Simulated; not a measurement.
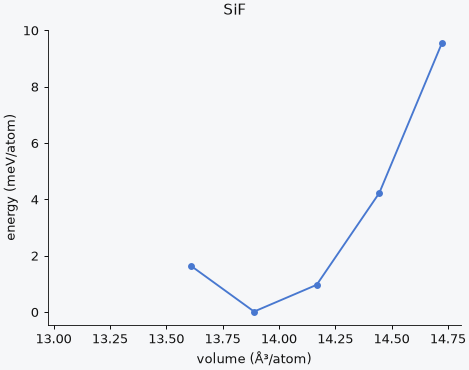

The plot gives the computed energy against volume for SiF, space group Pm-3m (No. 221) (cell built by us, not taken from a database).

Cell as given: a = 3.029 Å, b = 3.029 Å, c = 3.029 Å, α = 90.00°, β = 90.00°, γ = 90.00°; 2 atoms.

How it was computed, with an electronic-structure code: all-electron LAPW DFT, no spin polarisation; energies at scaled volumes of the given cell, shape and fractions fixed, counted from the fit's minimum, third-order Birch-Murnaghan fit. Level: PBE.

k mesh 9×9×9; occupations Fermi–Dirac; smearing width 0.05 eV; potentials all electron LAPW, scalar relativistic; program settings basis error eV/atom 0.0005.

The points at volume 13.06 Å³/atom and 13.33 Å³/atom are left out of the plot. What values does the calculation give there?

| volume (Å³/atom) | energy (meV/atom) |
| --- | --- |
| 13.06 | 13.80 |
| 13.33 | 6.11 |

Time and hardware: the PBE equation of state behind this (2 atoms in its input) took 77 s on one thread of Intel Xeon at 2.5 GHz (Skylake/Cascade Lake). The host was shared, and the program was a development build.
